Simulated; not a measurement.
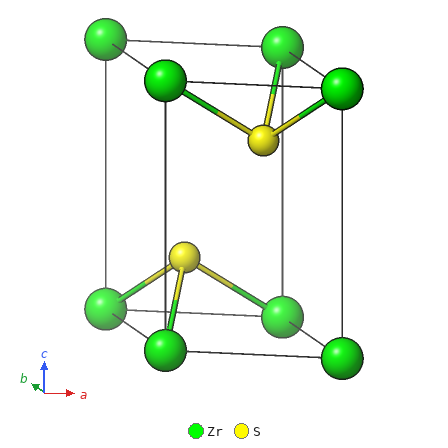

System: ZrS₂, space group P-3m1 (No. 164) (cell built by us, not taken from a database). The picture shows the cell.

Starting cell:
```xyz
3
Lattice="3.6744 0.0000 0.0000 -1.8372 3.1821 0.0000 0.0000 0.0000 5.6812" Properties=species:S:1:pos:R:3 pbc="T T T"
Zr    0.0000    0.0000    0.0000
S     0.0000    2.1214    1.4358
S     1.8372    1.0607    4.2454
```

Computed with an electronic-structure code: Born effective charges by linear response at the zone centre, in units of the proton charge, Cartesian axes of the given cell; DFT, r2SCAN, plane waves, PAW. Level: r2SCAN, no spin polarisation.

| setting | value |
| --- | --- |
| periodic directions | 3 |
| potentials | PAW |
| wave cutoff | 500 eV |
| k mesh | 6×6×4 |

What does the calculation give for the mean Born effective charge of each atom? The cases: Zr; S 1; S 2.

The largest in size is that of Zr, 5.19 e, and the charges add up to 0.00 e. Zr is the most anisotropic: its diagonal components run from 2.11 to 6.73 e. The Born charge xx, in e, is 6.732 for Zr, −3.366 for S 1 and −3.366 for S 2. The Born charge zz, in e, is 2.113 for Zr, −1.056 for S 1 and −1.056 for S 2.

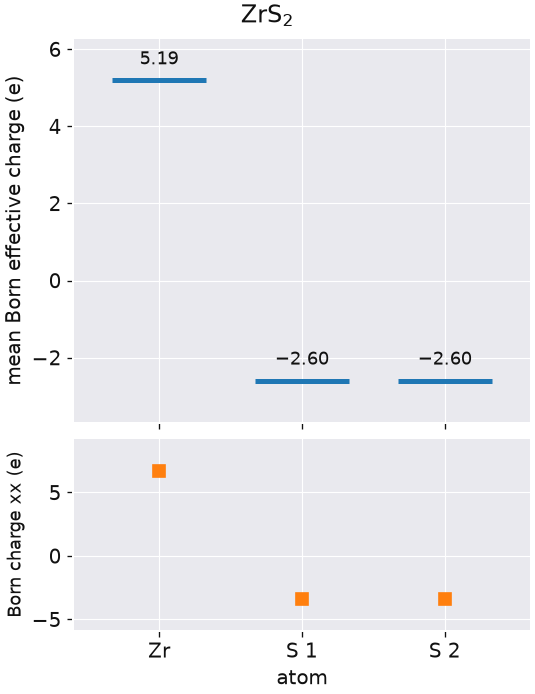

Cost: the run behind this (3 atoms in its input) needed 86 s (wall time) on 2 threads of AMD EPYC 7R13 (Zen 3), with a peak memory of 1.5 GiB. Launch command: `dft run input.yaml --threads 2 --pin off --max-ram 20275MiB --backend cpu --events-out ev --progress --plain --runs-dir out`. The host was shared, and the program was a development build.
